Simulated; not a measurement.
# The Zr2CF2 MXene bilayer (AA) under a gate

Wanted: Fermi level and gate voltage of the Zr2CF2 MXene bilayer (AA) as it is charged.

Calculated with an electronic-structure code; plane-wave DFT, PBE-D3(BJ), built-in PAW.

## Step 1: The structure

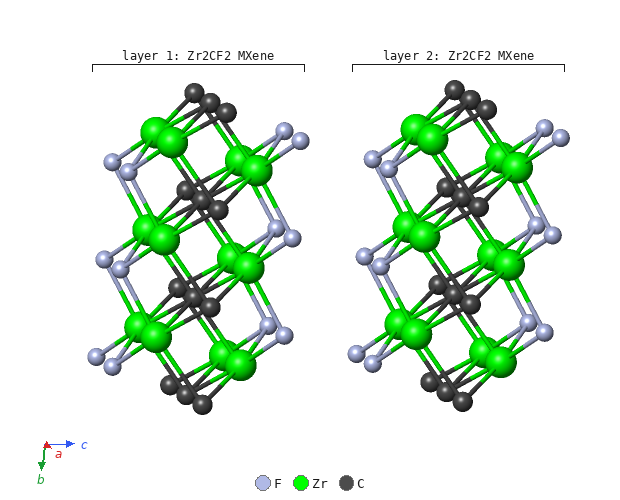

Start, viewed from the side, with the c axis across the page; fluorine light blue, zirconium green, carbon dark grey. 2×3×1 cells are drawn. Some periodic images of atoms are drawn too.

The cell holds 10 atoms: 4 F, 4 Zr and 2 C. Cell: a = 3.289 Å, b = 3.289 Å, c = 54.781 Å, α = 90.0°, β = 90.0°, γ = 120.0°. Regions: layer 1: Zr2CF2 MXene, 5 atoms (2 F, 2 Zr and 1 C); layer 2: Zr2CF2 MXene, 5 atoms (2 F, 2 Zr and 1 C). Vacuum lies along c.

As a file:

```cif
data_structure
_symmetry_space_group_name_H-M 'P 1'
_symmetry_Int_Tables_number 1
_cell_length_a 3.2890
_cell_length_b 3.2890
_cell_length_c 54.7814
_cell_angle_alpha 90.000
_cell_angle_beta 90.000
_cell_angle_gamma 120.000
_cell_volume 513.21
loop_
_atom_site_label
_atom_site_type_symbol
_atom_site_fract_x
_atom_site_fract_y
_atom_site_fract_z
_atom_site_occupancy
F1 F 0.33333 0.66667 0.39156 1
Zr2 Zr 0.66667 0.33333 0.40977 1
C3 C 0.00000 0.00000 0.43346 1
Zr4 Zr 0.33333 0.66667 0.45715 1
F5 F 0.66667 0.33333 0.47536 1
F6 F 0.33333 0.66667 0.52464 1
Zr7 Zr 0.66667 0.33333 0.54285 1
C8 C 0.00000 0.00000 0.56654 1
Zr9 Zr 0.33333 0.66667 0.59023 1
F10 F 0.66667 0.33333 0.60844 1
```

## Step 2: Relaxing the slab

The starting cell is a guess, so the in-plane lattice and the atoms are relaxed first, with the slab cut off from its images along the normal.

Contents of input.yaml:

```yaml
crystal:
  lattice:
    - [3.289, 0.0, 0.0]
    - [-1.6445, 2.848357553, 0.0]
    - [0.0, 0.0, 54.7813648066]
  atoms:
    - { symbol: F, position: [0.3333333333, 0.6666666667, 0.3915565097] }
    - { symbol: Zr, position: [0.6666666667, 0.3333333333, 0.4097668889] }
    - { symbol: C, position: [0.0, 0.0, 0.4334565465] }
    - { symbol: Zr, position: [0.3333333333, 0.6666666667, 0.4571462041] }
    - { symbol: F, position: [0.6666666667, 0.3333333333, 0.4753565833] }
    - { symbol: F, position: [0.3333333333, 0.6666666667, 0.5246434167] }
    - { symbol: Zr, position: [0.6666666667, 0.3333333333, 0.5428537959] }
    - { symbol: C, position: [0.0, 0.0, 0.5665434535] }
    - { symbol: Zr, position: [0.3333333333, 0.6666666667, 0.5902331111] }
    - { symbol: F, position: [0.6666666667, 0.3333333333, 0.6084434903] }
  periodic: [true, true, false]
kpoints:
  mp_grid: { grid: [12, 12, 1] }
hamiltonian:
  xc: pbe
  dispersion: d3bj
scf:
  occupations: { method: fermi_dirac, width: 0.05 }
  convergence: { dr2_threshold: 1.0e-09 }
relax:
  f_tol: 0.004
  max_steps: 90
  cell: {}
output:
  write_potential: true
  write_density: true
  volumetric_format: npy
```

Started as:

```
dft run input.yaml --threads 4 --pin off --max-ram 12288MiB --backend cpu --events-out ev --progress --plain --runs-dir out
```

Numbers of over 12 decimals in the logs are rounded to 6 here.

The program printed:

```text
Warning: relax.cell: scf.convergence.dr2_threshold = 1e-9 eV is looser than the 2.08858034416e-10 eV advised for a relaxation that steers and ends on the stress (1e-10 eV for each atom of the cell: 10, times the square of relax.cell.stress_2d_tol = 0.05 N/m over 21.9 Å (the atoms' height at the walk's start and 5 Å past either face), 2.285e-2 GPa, over a crystal's default 0.05). What an SCF threshold leaves in a stress goes as its square root, and in the free energy as the threshold itself, and one threshold admits the most on a small cell: [figures from the program's tests cut] Set scf.convergence.dr2_threshold to 2.08858034416e-10 eV or tighter. [rest of the remark cut]
Engine: dft, aarch64-unknown-linux-gnu
Pseudopotentials: kind: paw
Pseudopotential: F, paw, valence charge 7, recommended cutoff 420 eV (normal), F.paw
Pseudopotential: Zr, paw, valence charge 12, recommended cutoff 420 eV (normal), Zr.paw
Pseudopotential: C, paw, valence charge 4, recommended cutoff 420 eV (normal), C.paw
Functional definition: PBE
  parameter kappa = 0.804
  parameter beta = 0.066725
  exchange = pbe_x(kappa = kappa, mu = beta*pi^2/3)
  correlation = pbe_c(beta = beta)
Crystal: 10 atoms, lattice volume = 513.205 Å³
Basis set: ecut = 420 eV, 10215 PW (Γ), exchange–correlation on 48×48×750 points (8 copies of the dense FFT grid, shifted against one another)
Bands: 52, of which v1, the nominal top of the filled ones, is band 42 counted from 1 (41 counted from 0)
Symmetry: 12 space group operations
Space group: P-3m1 (ITA 164), of the structure as read, at distance tolerance 8.0e-5 Å
k-points: 19 of 144
Non-local potential: F, projectors of the file, l = 0: 2, l = 1: 2, l = 2: 1
Non-local potential: Zr, projectors of the file, l = 0: 3, l = 1: 2, l = 2: 2, l = 3: 2
Non-local potential: C, projectors of the file, l = 0: 2, l = 1: 2, l = 2: 1
PAW form: soft (Blöchl's): semilocal exchange-correlation on the pseudo side does not see the compensation charge
PAW one-centre angular grid: F, 110 points (default); XC on 64 Gauss nodes
PAW one-centre angular grid: Zr, 590 points (default); XC on 64 Gauss nodes
PAW one-centre angular grid: C, 110 points (default); XC on 64 Gauss nodes
Initial density: superposition of atomic densities (neutral atoms: chi_scale 0, normalization atom), corrected by the library's trained network
Initial wavefunctions: pseudopotential atomic-orbital guess
Functional: x = pbe(κ = 0.804, μ = 0.219515), c = pbe(β = 0.066725)
SCF iter   1: F=—  HF=-20482.139913 eV  |F-HF|=—  |Δ(HF+E_count)|=         —  Δρ=3.79e-3  dr2=4.43e-1  ethr=1.77e-3  ⟨swp⟩=14.9  Hψ=6614  notcnv=0
preconditioner: auto → LDOS  [metal: Δε(μ)=0.090 eV  Ē_g=8.922 eV  σ=0.050 eV  W_gap=0.42  n_scr=34 (ndim 8)  ℏωp=10.9 eV  f_vac=0.733  D(μ)=2.41/eV (n_scr^D=16)  β→1.0]
SCF iter   2: F=—  HF=-20482.122182 eV  |F-HF|=—  |Δ(HF+E_count)|=   1.77e-2  Δρ=3.53e-3  dr2=2.13e-1  ethr=5.27e-4  ⟨swp⟩=6.4  Hψ=2477  notcnv=0  defer=34
SCF iter   3: F=—  HF=-20482.094256 eV  |F-HF|=—  |Δ(HF+E_count)|=   2.79e-2  Δρ=5.91e-4  dr2=3.51e-3  ethr=2.54e-4  ⟨swp⟩=4.7  Hψ=1928  notcnv=0  defer=38
SCF iter   4: F=—  HF=-20482.095647 eV  |F-HF|=—  |Δ(HF+E_count)|=   1.39e-3  Δρ=4.23e-4  dr2=8.55e-4  ethr=4.18e-6  ⟨swp⟩=3.6  Hψ=2278  notcnv=0  defer=41
SCF iter   5: F=—  HF=-20482.095407 eV  |F-HF|=—  |Δ(HF+E_count)|=   2.40e-4  Δρ=1.12e-4  dr2=5.74e-5  ethr=1.02e-6  ⟨swp⟩=3.5  Hψ=1944  notcnv=0  defer=40
SCF iter   6: F=—  HF=-20482.095462 eV  |F-HF|=—  |Δ(HF+E_count)|=   5.56e-5  Δρ=1.01e-4  dr2=8.91e-5  ethr=6.83e-8  ⟨swp⟩=2.9  Hψ=2181  notcnv=0  defer=32
SCF iter   7: F=—  HF=-20482.095444 eV  |F-HF|=—  |Δ(HF+E_count)|=   1.80e-5  Δρ=3.15e-5  dr2=4.38e-6  ethr=6.83e-8  ⟨swp⟩=3.1  Hψ=1845  notcnv=0  defer=33
SCF iter   8: F=—  HF=-20482.095069 eV  |F-HF|=—  |Δ(HF+E_count)|=   3.75e-4  Δρ=1.00e-5  dr2=4.01e-7  ethr=5.21e-9  ⟨swp⟩=3.1  Hψ=2174  notcnv=0  defer=32
SCF iter   9: F=—  HF=-20482.095069 eV  |F-HF|=—  |Δ(HF+E_count)|=   8.85e-8  Δρ=2.49e-6  dr2=2.08e-8  ethr=4.77e-10  ⟨swp⟩=3.3  Hψ=2201  notcnv=0  defer=32
SCF iter  10: F=-20482.095069 eV  HF=-20482.095069 eV  |F-HF|=1.46e-11  |Δ(HF+E_count)|=   7.53e-9  Δρ=4.40e-7  dr2=8.48e-10  ethr=1.19e-12  ⟨swp⟩=10.9  Hψ=9278  notcnv=0
SCF 1 converged in 10 iterations: F = -20482.095069 eV  dr2 = 8.48e-10
  greatest PAW one-centre occupation: 0.996 electrons in one spin orbital (limit 2), on the Zr atom at site 8 (counted from 0), in its partial waves of l = 0
relax step   1: F+E_penalty+E_count = -20482.09506925 eV  Δ(F+E_penalty+E_count) = +0.000e0 eV  max|allowed force component| = 4.233e0 eV/Å  Δτ_max = 0.0000 Å  P = +17.682 N/m  Ω = 513.205 Å³  fix = [c, alpha, beta]  reactions: c +0.000 N/m  (10 SCF iters, accepted)
Crystal: 10 atoms, lattice volume = 511.699 Å³
Basis set: ecut = 420 eV, 10203 PW (Γ), exchange–correlation on 48×48×750 points (8 copies of the dense FFT grid, shifted against one another)
Initial density: handed on by an earlier stage of this run
Initial wavefunctions: those handed on with the density
iter 1 solved again at ethr=1.61e-3 eV; its pass at ethr=3.10e-3 eV (dr2=1.35e0 eV) is discarded
SCF iter   1: F=—  HF=-20484.636214 eV  |F-HF|=—  |Δ(HF+E_count)|=         —  Δρ=1.27e-2  dr2=1.36e0  ethr=1.61e-3  ⟨swp⟩=2.3  Hψ=6458  notcnv=0  defer=1
preconditioner: auto → LDOS  [metal: Δε(μ)=0.037 eV  Ē_g=8.767 eV  σ=0.050 eV  W_gap=0.18  n_scr=34 (ndim 8)  ℏωp=10.9 eV  f_vac=0.740  D(μ)=2.72/eV (n_scr^D=16)  β→1.0]
SCF iter   2: F=—  HF=-20484.292486 eV  |F-HF|=—  |Δ(HF+E_count)|=   3.44e-1  Δρ=8.45e-3  dr2=4.30e-1  ethr=1.61e-3  ⟨swp⟩=5.5  Hψ=2856  notcnv=0  defer=15
SCF iter   3: F=—  HF=-20484.154134 eV  |F-HF|=—  |Δ(HF+E_count)|=   1.38e-1  Δρ=1.94e-3  dr2=2.37e-2  ethr=5.12e-4  ⟨swp⟩=4.3  Hψ=2189  notcnv=0  defer=47
SCF iter   4: F=—  HF=-20484.152193 eV  |F-HF|=—  |Δ(HF+E_count)|=   1.94e-3  Δρ=5.91e-4  dr2=1.46e-3  ethr=2.83e-5  ⟨swp⟩=3.1  Hψ=1969  notcnv=0  defer=48
SCF iter   5: F=—  HF=-20484.152401 eV  |F-HF|=—  |Δ(HF+E_count)|=   2.08e-4  Δρ=1.61e-4  dr2=1.12e-4  ethr=1.74e-6  ⟨swp⟩=3.4  Hψ=2073  notcnv=0  defer=48
SCF iter   6: F=—  HF=-20484.152464 eV  |F-HF|=—  |Δ(HF+E_count)|=   6.28e-5  Δρ=9.68e-5  dr2=2.87e-5  ethr=1.33e-7  ⟨swp⟩=3.8  Hψ=2280  notcnv=0  defer=48
SCF iter   7: F=—  HF=-20484.152442 eV  |F-HF|=—  |Δ(HF+E_count)|=   2.20e-5  Δρ=1.61e-5  dr2=8.22e-7  ethr=3.42e-8  ⟨swp⟩=3.1  Hψ=1851  notcnv=0  defer=48
SCF iter   8: F=—  HF=-20484.152051 eV  |F-HF|=—  |Δ(HF+E_count)|=   3.91e-4  Δρ=4.23e-6  dr2=5.84e-8  ethr=9.79e-10  ⟨swp⟩=3.7  Hψ=2481  notcnv=0  defer=48
[...]
SCF iter   7: F=—  HF=-20484.309044 eV  |F-HF|=—  |Δ(HF+E_count)|=   3.95e-4  Δρ=8.14e-6  dr2=2.00e-7  ethr=8.30e-9  ⟨swp⟩=3.2  Hψ=2126  notcnv=0  defer=61
SCF iter   8: F=—  HF=-20484.309045 eV  |F-HF|=—  |Δ(HF+E_count)|=   5.15e-7  Δρ=2.79e-6  dr2=3.42e-8  ethr=2.38e-10  ⟨swp⟩=3.7  Hψ=2487  notcnv=0  defer=61
SCF iter   9: F=—  HF=-20484.309045 eV  |F-HF|=—  |Δ(HF+E_count)|=   9.55e-8  Δρ=1.05e-6  dr2=3.72e-9  ethr=4.07e-11  ⟨swp⟩=2.9  Hψ=2011  notcnv=0  defer=61
SCF iter  10: F=-20484.309045 eV  HF=-20484.309045 eV  |F-HF|=5.12e-9  |Δ(HF+E_count)|=   3.48e-8  Δρ=2.50e-7  dr2=2.79e-10  ethr=1.19e-12  ⟨swp⟩=12.4  Hψ=8379  notcnv=0
SCF 3 converged in 10 iterations: F = -20484.309045 eV  dr2 = 2.79e-10
relax step   3: F+E_penalty+E_count = -20484.30904486 eV  Δ(F+E_penalty+E_count) = -1.570e-1 eV  max|allowed force component| = 4.596e-1 eV/Å  Δτ_max = 0.1949 Å  P = +3.592 N/m  Ω = 497.260 Å³  energy of the carried Pulay correction = +1.062e-2 eV  fix = [c, alpha, beta]  reactions: c +0.000 N/m  (10 SCF iters, accepted)
[...]
relax step   4: F+E_penalty+E_count = -20484.42655384 eV  Δ(F+E_penalty+E_count) = -1.175e-1 eV  max|allowed force component| = 1.524e-1 eV/Å  Δτ_max = 0.1379 Å  P = -0.931 N/m  Ω = 514.455 Å³  energy of the carried Pulay correction = -8.182e-4 eV  fix = [c, alpha, beta]  reactions: c -0.000 N/m  (10 SCF iters, accepted)
[...]
relax step   5: F+E_penalty+E_count = -20484.42975795 eV  Δ(F+E_penalty+E_count) = -3.204e-3 eV  max|allowed force component| = 2.441e-2 eV/Å  Δτ_max = 0.0100 Å  P = +0.216 N/m  Ω = 512.461 Å³  energy of the carried Pulay correction = +4.883e-4 eV  fix = [c, alpha, beta]  reactions: c +0.000 N/m  (8 SCF iters, accepted)
[...]
relax step   6: F+E_penalty+E_count = -20484.42962606 eV  Δ(F+E_penalty+E_count) = +1.319e-4 eV  max|allowed force component| = 3.342e-3 eV/Å  Δτ_max = 0.0031 Å  P = -0.021 N/m  Ω = 512.784 Å³  energy of the carried Pulay correction = +2.764e-4 eV  fix = [c, alpha, beta]  reactions: c -0.000 N/m  (7 SCF iters, accepted)
Initial wavefunctions: pseudopotential atomic-orbital guess (no wavefunctions were taken with the density)
iter 1 solved again at ethr=8.59e-8 eV; its pass at ethr=3.10e-3 eV (dr2=7.21e-5 eV) is discarded
SCF iter   1: F=—  HF=-20484.429828 eV  |F-HF|=—  |Δ(HF+E_count)|=         —  Δρ=4.04e-6  dr2=1.70e-8  ethr=8.59e-8  ⟨swp⟩=7.2  Hψ=10857  notcnv=0
eigensolver tolerance schedule: the retry pair's looser diagonalisation over-reported the residual by 4233.89 of it (diagonalisation noise at 0.13 of the residual, at the tolerance the schedule requests for it); recorded, not acted on — ethr = c·dr2/N_el stays at c = 1.0e-1
preconditioner: auto → LDOS  [metal: Δε(μ)=0.050 eV  Ē_g=8.338 eV  σ=0.050 eV  W_gap=0.24  n_scr=34 (ndim 8)  ℏωp=10.9 eV  f_vac=0.733  D(μ)=2.75/eV (n_scr^D=16)  β→1.0]
SCF iter   2: F=—  HF=-20484.429350 eV  |F-HF|=—  |Δ(HF+E_count)|=   4.78e-4  Δρ=3.39e-6  dr2=3.26e-8  ethr=2.03e-11  ⟨swp⟩=5.6  Hψ=3894  notcnv=0
SCF iter   3: F=-20484.429350 eV  HF=-20484.429350 eV  |F-HF|=6.55e-10  |Δ(HF+E_count)|=   5.02e-9  Δρ=3.53e-7  dr2=5.83e-10  ethr=1.19e-12  ⟨swp⟩=17.6  Hψ=10280  notcnv=0
SCF 7 converged in 3 iterations: F = -20484.429350 eV  dr2 = 5.83e-10
relax step   7: F+E_penalty+E_count = -20484.42935040 eV  Δ(F+E_penalty+E_count) = +2.757e-4 eV  max|allowed force component| = 3.366e-3 eV/Å  Δτ_max = 0.0000 Å  P = +0.011 N/m  Ω = 512.784 Å³  fix = [c, alpha, beta]  reactions: c +0.000 N/m  stress off target by 1.11e-2 N/m on what of the cell is left free  SCF on the basis re-selected at this cell (its energy is not comparable with the rows above)  (3 SCF iters)
basis re-selected at this cell: Δ(F+E_penalty+E_count) = +2.757e-4 eV, ΔP = +0.032 N/m vs the last step (what re-selecting the basis moved, of the pressure what is left beyond the Pulay correction that the steps carried, after the strain that the cell walked since its last selection, with what the two solves' SCF thresholds leave and, on support functions, any second-order correction that the steps lacked; it is no m [...]
WARN: The output density's exchange-correlation potential varies sharply where the density is thin. Do not read a vacuum level from v_tot or v_xc, or from such a field of the output density. On a cell that repeats whose density bears no net charge and no dipole along the vacuum's axis use v_es (v_loc + v_h of the components); under efield.dipole_correction with no amplitude use v_es + v_field, which holds any externa [...]
SCF converged after 3 iterations
Free energy (F): -20484.429350 eV
Harris-Foulkes:  -20484.429350 eV  (|F-HF|=6.55e-10)
Internal energy: -20484.406311 eV  (E = F + TS)
E sigma→0 (E₀):  -20484.417831 eV
Entropy (-TS):   -0.023040 eV (-2.304 meV/atom)
Fermi energy:    -3.990635 eV
--- Per-component energies (eV) ---
  E_band       = -1858.711352
  E_kinetic    = 2348.191937
  E_local      = -624725.262032  (includes V_loc(G=0)·N_el)
  E_nonlocal   = 661.996278
  E_hartree    = 310876.826174
  E_xc         = -1069.499118
  E_vxc        = -1302.031252  (∫ρ·V_xc dr)
  E_paw        = -12813.992293  (= ΣΔE_a)
  E_vpaw       = -595.275504  (= ΣTr[D̂ρ^β])
  E_aug_tail   = 0.008252  (compensation charges beyond the density's cutoff)
  E_ewald      = 304239.625651
  E_disp       = -2.301160  (pairwise vdW)
  E_smearing   = -0.023040  (= −TS)
  E_closure    = -0.000000  (closes the sum)
  Σ components = -20484.429350   (vs F -20484.429350, Δ=0.00e0)
--- Forces (eV/Å), atoms counted from 1 ---
  atom   1  F      0.00000000     0.00000000     0.00334220
  atom   2  Zr     0.00000000     0.00000000    -0.00144751
  atom   3  C      0.00000000     0.00000000    -0.00307802
  atom   4  Zr    -0.00000000    -0.00000000     0.00161046
  atom   5  F     -0.00000000    -0.00000000    -0.00336596
  atom   6  F     -0.00000000     0.00000000     0.00336596
  atom   7  Zr     0.00000000     0.00000000    -0.00161046
  atom   8  C      0.00000000    -0.00000000     0.00307802
  atom   9  Zr    -0.00000000    -0.00000000     0.00144751
  atom  10  F      0.00000000    -0.00000000    -0.00334220
  max |Σ_I F_I| component: 1.66e-17 eV/Å
--- 2D stress c σ (N/m, compression-positive) ---
        0.011093       0.000000      -0.000000
       -0.000000       0.011093       0.000000
       -0.000000       0.000000       0.000000
  P = ½ c Tr σ = 0.0111 N/m
--- Band table (eV; the first three rows and the last of 19) ---
  k-point 0: bands = [... 38 lower, -7.0602, -7.0602, -3.8238, -3.8238, -3.8104, -3.8104, -3.6116, -3.5129, ... 6 higher]
  k-point 1: bands = [... 38 lower, -7.0897, -7.0759, -4.0746, -4.0657, -3.6762, -3.6616, -3.5398, -3.4585, ... 6 higher]
  k-point 2: bands = [... 38 lower, -7.1148, -7.1020, -4.6353, -4.6176, -3.2949, -3.2534, -3.2526, -3.2378, ... 6 higher]
  k-point 18: bands = [... 38 lower, -7.3777, -7.3756, -3.5784, -3.5672, -2.8088, -2.8088, -2.7025, -2.7025, ... 6 higher]
  the weakly bound empty levels are not read free of the cell's end (no_gap_told)
--- Relaxed structure (6 steps of the walk, 6 accepted, 1 SCFs on fresh bases) ---
  F+E_penalty+E_count = -20484.42935040 eV   max|allowed force component| = 3.366e-3 eV/Å   (the final SCF, on the basis selected at the relaxed cell)
  cell:  # Å, volume = 512.7840 Å³
    - [3.287649, 0, 0]
    - [-1.643825, 2.847188, 0]
    - [0, 0, 54.7813648066]
  atoms:
    - { symbol: F, position: [0.333333, 0.666667, 0.388130] }
    - { symbol: Zr, position: [0.666667, 0.333333, 0.412484] }
    - { symbol: C, position: [9.204518180976955e-19, 0, 0.434950] }
    - { symbol: Zr, position: [0.333333, 0.666667, 0.457399] }
    - { symbol: F, position: [0.666667, 0.333333, 0.481390] }
    - { symbol: F, position: [0.333333, 0.666667, 0.518610] }
    - { symbol: Zr, position: [0.666667, 0.333333, 0.542601] }
    - { symbol: C, position: [-9.204518180976951e-19, 0, 0.565050] }
    - { symbol: Zr, position: [0.333333, 0.666667, 0.587516] }
    - { symbol: F, position: [0.666667, 0.333333, 0.611870] }
```

It took 64 s on 4 threads of Arm Neoverse V1, shared host; peak memory 1.3 GiB.

Step by step:

```
step  energy less that of the first step (eV)  largest force component (eV/Å)  volume (Å³)
   1                                   0.0000                          4.2328       513.21
   2                                  -2.0570                          1.6480       511.70
   3                                  -2.2140                          0.4596       497.26
   4                                  -2.3315                          0.1524       514.45
   5                                  -2.3347                          0.0244       512.46
   6                                  -2.3346                          0.0033       512.78
  7*                                  -2.3343                          0.0034       512.78
```

Relaxation steps marked * repeat the geometry before them on a plane-wave basis chosen anew for their cell, so energy and pressure can jump there.

The run keeps the 12 symmetry operations that it works with, so distortions that break them were not tested.

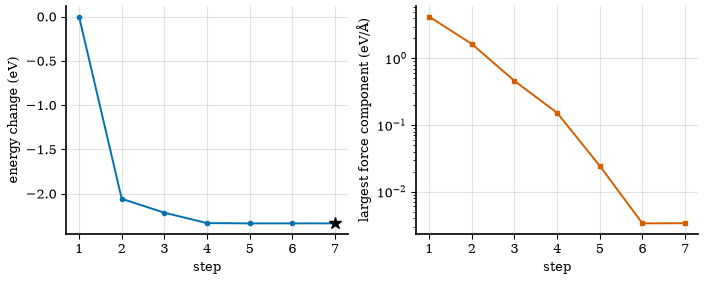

Energy and largest force along the relaxation. Stars mark steps on a basis chosen anew.

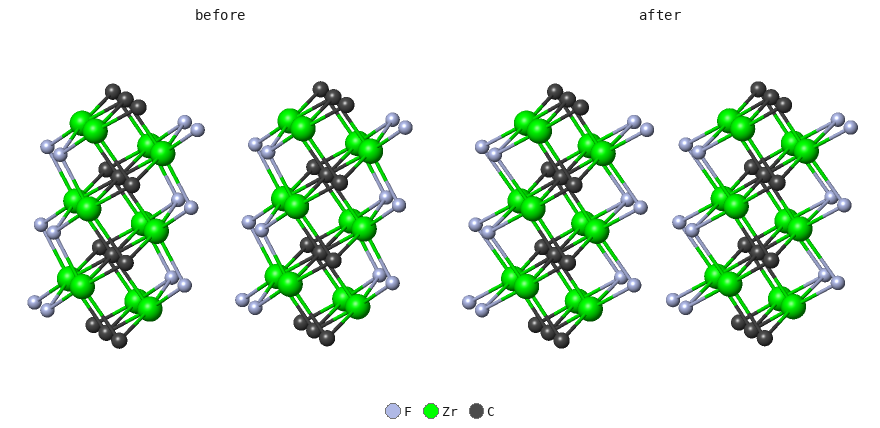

The structure before and after the relaxation, drawn at the same scale.

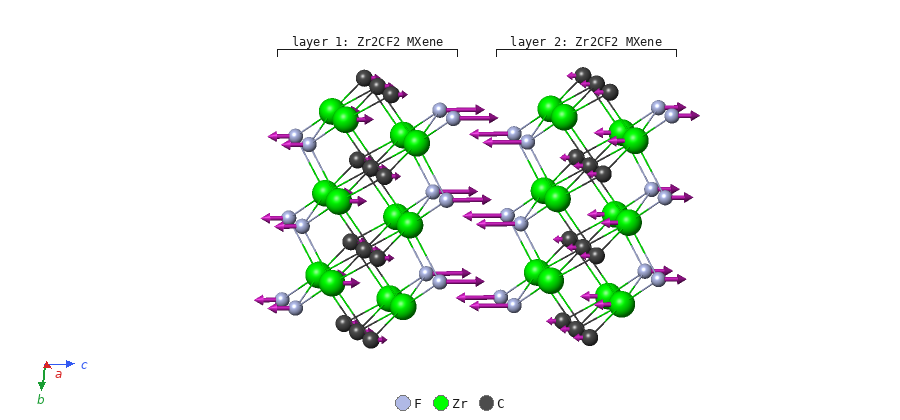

Displacements in the relaxation, exaggerated, measured against the changing cell; the longest in the cell stands for 0.33 Å. 2×3×1 cells are drawn. Some periodic images of atoms are drawn too.

```
cell as run  before  after  change
      a (Å)   3.289  3.288  -0.0 %
      b (Å)   3.289  3.288  -0.0 %
```

The atoms that moved most (Å, along periodic axes as changes of fractional coordinates times the final cell, across vacuum about the mean position):

```
atom     dx     dy      dz  length
  F6  0.000  0.000  -0.331   0.331
  F5  0.000  0.000   0.331   0.331
 F10  0.000  0.000   0.188   0.188
  F1  0.000  0.000  -0.188   0.188
 Zr2  0.000  0.000   0.149   0.149
 Zr9  0.000  0.000  -0.149   0.149
  C8  0.000  0.000  -0.082   0.082
  C3  0.000  0.000   0.082   0.082
```

Numbers from this step:

- energy at zero smearing: -20484.4178 eV

The lattice constant a goes from 3.289 to 3.288 Å.

(Part 1 of 3 ends here.)

[Logs are printed without paths, hosts, clocks, repeated set-up lines and the standing remarks that a program may print on its own settings, such as how far it seeks lower states.]

[Hosts, paths, dates, database ids (printed as entryN), source tags and the programs' standing remarks are cut or masked in the printed files.]

[Maps of the electrostatic potential energy from the program leave out the sawtooth potential of an applied field or a dipole correction, so their vacuum need not be flat; planar profiles and work functions include it.]
